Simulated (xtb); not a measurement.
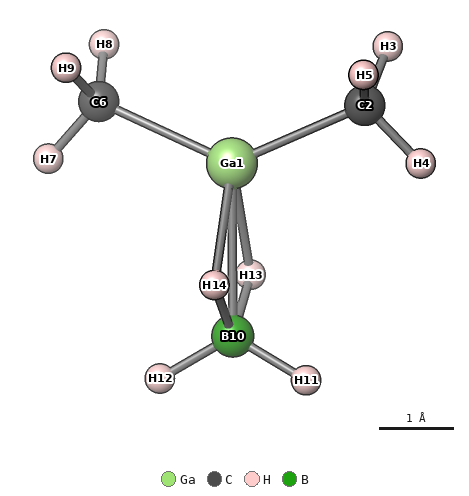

The input geometry (ball-and-stick view, seen at a tilt; atoms are numbered from 1 in the order of the input). Sticks mark near contacts. Bond lengths as drawn: B–Ga 2.35 Å, B–H 1.18 to 1.28 Å, C–Ga 2.03 Å, C–H 1.09 Å and Ga–H 1.89 to 1.90 Å.

# Energy and gradient calculation of C2H10BGa

C2H10BGa (GaMe2(k2-BH4)), computed with GFN2-xTB (xtb 6.7.1).

The geometry comes from this level: GFN2-xTB.

**The program's output**
```
* xtb version 6.7.1
   ID    Z sym.   atoms
    1   31 Ga     1
    2    6 C      2, 6
    3    1 H      3-5, 7-9, 11-14
    4    5 B      10

           -------------------------------------------------
          |                Calculation Setup                |
           -------------------------------------------------

          program call               : xtb start.xyz --gfn 2 --grad
          coordinate file            : start.xyz
          omp threads                :                     1

           -------------------------------------------------
          |                 G F N 2 - x T B                 |
           -------------------------------------------------

      * Hamiltonian:
        H0-scaling (s, p, d)           1.850000    2.230000    2.230000
        zeta-weighting                 0.500000
      * Dispersion:
        s8                             2.700000
        a1                             0.520000
        a2                             5.000000
        s9                             5.000000
      * Repulsion:
        kExp                           1.500000    1.000000
        rExp                           1.000000
      * Coulomb:
        alpha                          2.000000
        third order                    shell-resolved
        anisotropic                    true
        a3                             3.000000
        a5                             4.000000
        cn-shift                       1.200000
        cn-exp                         4.000000
        max-rad                        5.000000

          ...................................................
          :                      SETUP                      :
          :.................................................:
          :  # basis functions                  32          :
          :  # atomic orbitals                  31          :
          :  # shells                           19          :
          :  # electrons                        24          :
          :  max. iterations                   250          :
          :  Hamiltonian                  GFN2-xTB          :
          :  restarted?                      false          :
          :  GBSA solvation                  false          :
          :  PC potential                    false          :
          :  electronic temp.          300.0000000     K    :
          :  accuracy                    1.0000000          :
          :  -> integral cutoff          0.2500000E+02      :
          :  -> integral neglect         0.1000000E-07      :
          :  -> SCF convergence          0.1000000E-05 Eh   :
          :  -> wf. convergence          0.1000000E-03 e    :
          :  Broyden damping             0.4000000          :
          :  net charge                          0          :
          :  unpaired electrons                  0          :
          ...................................................

 iter      E             dE          RMSdq      gap      omega  full diag
   1    -11.6616410 -0.116616E+02  0.104E+01    5.34       0.0  T
   2    -11.8369873 -0.175346E+00  0.938E+00    4.86       1.0  T
   3    -11.8888324 -0.518451E-01  0.491E+00    5.08       1.0  T
   4    -11.8786098  0.102226E-01  0.216E+00    4.91       1.0  T
   5    -11.8986006 -0.199907E-01  0.951E-01    4.94       1.0  T
   6    -11.9005091 -0.190852E-02  0.266E-01    4.99       1.0  T
   7    -11.9005149 -0.576436E-05  0.100E-01    5.00       1.0  T
   8    -11.9004634  0.514619E-04  0.192E-01    5.00       1.0  T
   9    -11.9005799 -0.116516E-03  0.463E-02    5.00       1.0  T
  10    -11.9005863 -0.641224E-05  0.913E-03    5.00       2.9  T
  11    -11.9005864 -0.113439E-06  0.503E-03    5.00       5.3  T
  12    -11.9005865 -0.700140E-07  0.191E-03    5.00      14.0  T
  13    -11.9005865 -0.130154E-07  0.120E-04    5.00     222.0  T
  14    -11.9005865  0.210498E-11  0.762E-05    5.00     350.6  T

   *** convergence criteria satisfied after 14 iterations ***

         #    Occupation            Energy/Eh            Energy/eV
      -------------------------------------------------------------
         1        2.0000           -0.5936531             -16.1541
       ...           ...                  ...                  ...
         6        2.0000           -0.4775564             -12.9950
         7        2.0000           -0.4758154             -12.9476
         8        2.0000           -0.4752800             -12.9330
         9        2.0000           -0.4109056             -11.1813
        10        2.0000           -0.4030253             -10.9669
        11        2.0000           -0.3962796             -10.7833
        12        2.0000           -0.3936944             -10.7130 (HOMO)
        13                         -0.2098369              -5.7100 (LUMO)
        14                         -0.1422242              -3.8701
        15                         -0.0227868              -0.6201
        16                         -0.0108654              -0.2957
        17                          0.0420594               1.1445
       ...                                ...                  ...
        31                          1.4298365              38.9078
      -------------------------------------------------------------
                  HL-Gap            0.1838575 Eh            5.0030 eV
             Fermi-level           -0.3017657 Eh           -8.2115 eV

 SCC (total)                   0 d,  0 h,  0 min,  0.005 sec
 SCC setup                      ...        0 min,  0.000 sec (  1.231%)
 Dispersion                     ...        0 min,  0.000 sec (  0.891%)
 classical contributions        ...        0 min,  0.000 sec (  0.328%)
 integral evaluation            ...        0 min,  0.001 sec ( 12.202%)
 iterations                     ...        0 min,  0.003 sec ( 55.598%)
 molecular gradient             ...        0 min,  0.001 sec ( 28.535%)
 printout                       ...        0 min,  0.000 sec (  1.003%)

         :::::::::::::::::::::::::::::::::::::::::::::::::::::
         ::                     SUMMARY                     ::
         :::::::::::::::::::::::::::::::::::::::::::::::::::::
         :: total energy             -11.761145357014 Eh    ::
         :: gradient norm              0.000281924006 Eh/a0 ::
         :: HOMO-LUMO gap              5.003018461215 eV    ::
         ::.................................................::
         :: SCC energy               -11.900564353428 Eh    ::
         :: -> isotropic ES            0.038508854481 Eh    ::
         :: -> anisotropic ES          0.004472439635 Eh    ::
         :: -> anisotropic XC          0.005902569855 Eh    ::
         :: -> dispersion             -0.006778520137 Eh    ::
         :: repulsion energy           0.139418996414 Eh    ::
         :: add. restraining           0.000000000000 Eh    ::
         :: total charge              -0.000000000000 e     ::
         :::::::::::::::::::::::::::::::::::::::::::::::::::::

           -------------------------------------------------
          |                Property Printout                |
           -------------------------------------------------

    * Orbital Energies and Occupations

         #    Occupation            Energy/Eh            Energy/eV
      -------------------------------------------------------------
         1        2.0000           -0.5936531             -16.1541
         2        2.0000           -0.5845487             -15.9064
         3        2.0000           -0.5352318             -14.5644
         4        2.0000           -0.4799749             -13.0608
         5        2.0000           -0.4776428             -12.9973
         6        2.0000           -0.4775564             -12.9950
         7        2.0000           -0.4758154             -12.9476
         8        2.0000           -0.4752800             -12.9330
         9        2.0000           -0.4109056             -11.1813
        10        2.0000           -0.4030253             -10.9669
        11        2.0000           -0.3962796             -10.7833
        12        2.0000           -0.3936944             -10.7130 (HOMO)
        13                         -0.2098369              -5.7100 (LUMO)
        14                         -0.1422242              -3.8701
        15                         -0.0227868              -0.6201
        16                         -0.0108654              -0.2957
        17                          0.0420594               1.1445
        18                          0.0766379               2.0854
        19                          0.0809649               2.2032
        20                          0.1641429               4.4666
        21                          0.1807955               4.9197
        22                          0.1929823               5.2513
        23                          0.1983373               5.3970
       ...                                ...                  ...
        31                          1.4298365              38.9078
      -------------------------------------------------------------
                  HL-Gap            0.1838575 Eh            5.0030 eV
             Fermi-level           -0.3017657 Eh           -8.2115 eV

     #   Z          covCN         q      C6AA      α(0)
     1  31 Ga       3.473     0.024   218.175    33.124
     2   6 C        3.626    -0.154    23.968     7.054
     3   1 H        0.924     0.062     2.181     2.310
     4   1 H        0.924     0.075     2.029     2.228
     5   1 H        0.924     0.062     2.174     2.306
     6   6 C        3.626    -0.154    23.969     7.054
     7   1 H        0.924     0.075     2.029     2.227
     8   1 H        0.924     0.062     2.179     2.309
     9   1 H        0.924     0.062     2.176     2.307
    10   5 B        4.304     0.180    19.676     7.147
    11   1 H        0.936    -0.097     5.456     3.652
    12   1 H        0.936    -0.097     5.455     3.652
    13   1 H        1.367    -0.051     4.094     3.159
    14   1 H        1.386    -0.049     4.040     3.138

 Mol. C6AA /au·bohr⁶  :       2106.935041
 Mol. C8AA /au·bohr⁸  :      86365.864561
 Mol. α(0) /au        :         81.665383

Wiberg/Mayer (AO) data.
largest (>0.10) Wiberg bond orders for each atom

 ---------------------------------------------------------------------------
     #   Z sym  total        # sym  WBO       # sym  WBO       # sym  WBO
 ---------------------------------------------------------------------------
     1  31 Ga   3.346 --     2 C    0.908     6 C    0.908    10 B    0.397
                            14 H    0.328    13 H    0.322
     2   6 C    3.971 --     3 H    0.931     5 H    0.929     4 H    0.924
                             1 Ga   0.908     6 C    0.149
     3   1 H    0.996 --     2 C    0.931
     4   1 H    0.994 --     2 C    0.924
     5   1 H    0.996 --     2 C    0.929
     6   6 C    3.971 --     8 H    0.931     9 H    0.930     7 H    0.924
                             1 Ga   0.908     2 C    0.149
     7   1 H    0.994 --     6 C    0.924
     8   1 H    0.996 --     6 C    0.931
     9   1 H    0.996 --     6 C    0.930
    10   5 B    3.554 --    12 H    0.925    11 H    0.925    13 H    0.600
                            14 H    0.593     1 Ga   0.397
    11   1 H    0.990 --    10 B    0.925
    12   1 H    0.990 --    10 B    0.925
    13   1 H    0.997 --    10 B    0.600     1 Ga   0.322
    14   1 H    0.998 --    10 B    0.593     1 Ga   0.328
 ---------------------------------------------------------------------------

Topologies differ in total number of bonds
Writing topology from bond orders to xtbtopo.mol

molecular dipole:
                 x           y           z       tot (Debye)
 q only:        0.515      -0.457       0.364
   full:        0.706      -0.621       0.499       2.707
molecular quadrupole (traceless):
                xx          xy          yy          xz          yz          zz
 q only:       -0.265       0.994      -1.246      -2.540       0.689       1.512
  q+dip:       -0.302       1.162      -2.327      -4.207       0.791       2.629
   full:       -0.783       2.865      -0.241      -2.560       2.025       1.023

           -------------------------------------------------
          | TOTAL ENERGY              -11.761145357014 Eh   |
          | GRADIENT NORM               0.000281924006 Eh/α |
          | HOMO-LUMO GAP               5.003018461215 eV   |
           -------------------------------------------------

------------------------------------------------------------------------
------------------------------------------------------------------------
 total:
 *  cpu-time:     0 d,  0 h,  0 min,  0.012 sec
 * ratio c/w:     1.000 speedup
 SCF:
 *  cpu-time:     0 d,  0 h,  0 min,  0.005 sec
 * ratio c/w:     1.000 speedup
```

**Standard error**
```
normal termination of xtb
```

This output came from the following input.

**Input (start.xyz)**
```
14
GaMe2(k2-BH4)
Ga     0.19016    -0.16519     0.13412
C     -0.35276    -0.65034     2.03330
H     -0.30214    -1.72816     2.21418
H     -1.38160    -0.32109     2.20918
H      0.28970    -0.16193     2.77259
C      1.80948    -0.63642    -1.00282
H      1.65410    -0.26736    -2.02137
H      1.97357    -1.71709    -1.05196
H      2.72550    -0.18181    -0.61354
B     -1.36850     1.20610    -0.96803
H     -2.35346     1.54020    -0.41270
H     -1.16040     1.56734    -2.07084
H     -1.34659    -0.07583    -0.97334
H     -0.37704     1.59158    -0.24877
```

Command:
```bash
xtb start.xyz --gfn 2 --grad > run.log
```

**Summary**

```tsv
quantity	value
outcome	converged
electrons treated	24
total energy	−11.761145 hartree
dispersion energy	−0.006779 hartree
basis functions	32
largest force	0.006 eV/Å
HOMO	−10.71 eV
LUMO	−5.71 eV
dipole moment	2.70 D
hardware	1 thread of AMD EPYC (Zen 5), 450 GiB of memory available, shared host
peak memory	0.07 GiB
```
